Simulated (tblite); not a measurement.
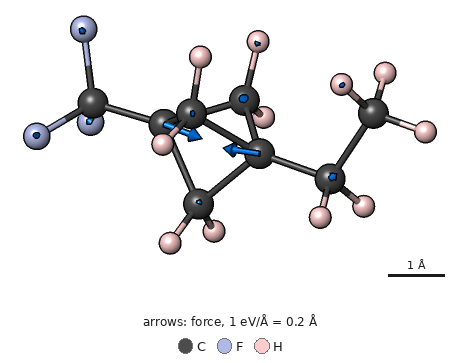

Starting geometry of C₈H₁₁F₃ with the computed forces as blue arrows. The picture is a ball-and-stick view, seen at a tilt.

Computed with GFN2-xTB geometry optimisation, gas phase (tblite 0.8.0). 

Question: Is this structure relaxed? If not, where do the atoms go?

Answer: It isn't relaxed: the largest force vector, on a C atom, is 4.09 eV/Å. The final displacements follow the starting forces only in part (cosine between the two patterns 0.69). The largest move after the best rigid fit is that of a C atom, 0.079 Å. By element the largest moves are C 0.079 Å, H 0.045 Å, F 0.027 Å. Among the contacts that change: C–C 1.580 → 1.537 Å, C–C 1.472 → 1.500 Å, C–H 1.107 → 1.087 Å, C–F 1.356 → 1.345 Å. Bond angles that change, for instance: C–C–C 78.0° → 74.1°, C–C–C 77.5° → 74.1°, C–C–C 84.6° → 87.8°. Over 17 geometry steps the energy falls by 0.321 eV.

The GFN2-xTB geometry optimisation behind this (22 atoms in its input) took 0.24 s on one thread of Arm Neoverse N1, with a peak memory of 0.18 GiB. The host was shared, so the time is rough.
